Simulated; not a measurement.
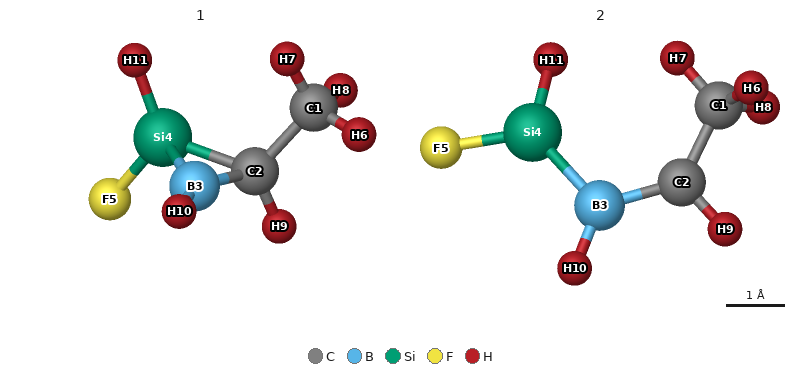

Two geometries of C2H6BFSi (coarse preliminary run), drawn at one scale. One is the start of a relaxation, the other its converged end. The picture is a ball-and-stick view, seen from a free direction.

Method: RKS PBE-D4/def2-SVP. Set-up: force threshold 0.03 eV/Å; at most 200 steps.

Which one is relaxed?

Answer. Structure 2 is the relaxed one. The start comes from a force field. The atom that moves furthest after the best rigid fit is F5 (1.77 Å). By element the largest moves are F 1.77 Å, H 1.62 Å, C 0.73 Å, Si 0.65 Å, B 0.60 Å. Some distances before and after: C2–Si4 1.793 → 2.819 Å, C1–Si4 2.836 → 3.296 Å, C2–B3 1.553 → 1.482 Å, B3–Si4 1.969 → 1.904 Å. Bonds break: C2–Si4 (1.79 → 2.82 Å). Bond angles that change, for instance: C2–B3–Si4 59.9° → 112.2°, Si4–B3–H10 150.7° → 119.6°, C2–B3–H10 149.4° → 126.9°. Over 28 accepted moves (30 points after the start) the energy falls by 115.9 kJ/mol. Largest force component: 2.5 eV/Å at the start, 0.029 eV/Å at the end. The line search rejected the trial steps at points 15, 21 of the run, counted from 0. Cost: 40 s on 4 threads of Arm Neoverse V1 (shared host).
